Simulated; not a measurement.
## Single-point calculation of C2H2BClSi

C2H2BClSi, computed with wB97X-V/6-31G*, RKS.

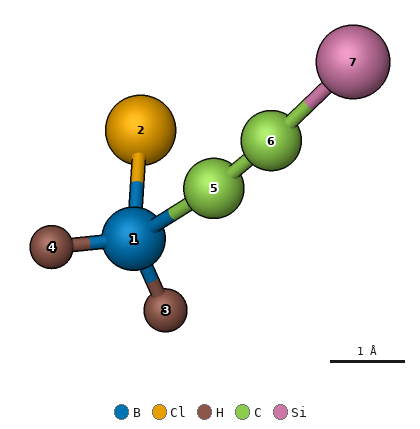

The structure (ball-and-stick view, seen at a tilt; atoms are numbered from 1 in the order of the input). Bond lengths as drawn: B–C 1.75 Å, B–Cl 1.90 Å, B–H 1.19 Å, C–C 1.24 Å and C–Si 1.78 Å.

Input file
```yaml
basis:
  gaussian: {orbitals: "6-31G*"}
crystal:
  periodic: [false, false, false]
  atoms:
    - symbol: B
      position_ang: [0.624940, -0.556890, -0.744470]
    - symbol: Cl
      position_ang: [1.359940, -1.298210, 0.843020]
    - symbol: H
      position_ang: [0.110280, -1.415620, -1.382230]
    - symbol: H
      position_ang: [1.464020, 0.050120, -1.325650]
    - symbol: C
      position_ang: [-0.526780, 0.482090, 0.068980]
    - symbol: C
      position_ang: [-1.258750, 1.140240, 0.821790]
    - symbol: Si
      position_ang: [-2.220140, 2.002290, 2.045890]
hamiltonian: {xc: {name: wB97X-V}}
```

Machine: 1 thread of Intel Xeon @ 2.50GHz (Skylake/Cascade Lake), 189 GiB of memory available, shared host.

Launch command:
```bash
dft run molecule.yaml --threads 1 --pin off --max-ram 2610MiB --events-out events.jsonl --progress --plain --runs-dir runs
```

Log
```
Functional definition: wB97X-V
  name "wB97X-V"
  parameter omega = 0.3/bohr
  parameter cx = 0.167
  parameter cx1 = 0.603
  parameter cx2 = 1.194
  parameter css0 = 0.556
  parameter css1 = -0.257
  parameter cos0 = 1.219
  parameter cos1 = -1.850
  parameter b = 6.0
  parameter c = 0.01
  exchange = spin_sum(e_x_unif_sr(omega)*poly(b97_u_x, 1 - cx, cx1, cx2)) + cx*exact_x_sr(omega) + exact_x_lr(omega)
  correlation = spin_sum(e_c_pw_same_spin*poly(b97_u_same, css0, css1))
      + integral(e_c_pw_opposite_spin*poly(b97_u_opposite, cos0, cos1)) + vv10(b, c)
826 factors; integrals over basis functions are off by at most 5.7e-4 eV
220 factors; integrals over basis functions are off by at most 6.3e-6 eV
mean field evaluation 1: about -23170.8616 eV, gradient 3.1e1 eV
mean field evaluation 2: about -23169.8140 eV, gradient 3.9e1 eV
mean field evaluation 4: about -23174.2406 eV, gradient 3.3e0 eV
mean field evaluation 8: about -23174.3665 eV, gradient 2.2e-1 eV
mean field evaluation 16: about -23174.3667 eV, gradient 5.8e-4 eV
mean field -23174.36674990 eV, -851.6422699088 hartree, gradient 8.2e-5 eV, S^2 0.000000; 0 other end points of the search recorded, 0 dependent functions left out
reference -23174.36674820 eV, -851.6422698465 hartree; 25, 25 occupied and 62, 62 virtual orbitals, 826 factors
Total energy: -23174.36674820 eV, -851.6422698465 hartree
```

Results in brief

```csv
quantity,value
outcome,converged
total energy,−851.642270 hartree
basis functions,87
SCF solution under orbital rotations,stable
wall time,17 s
peak memory,0.23 GiB
```
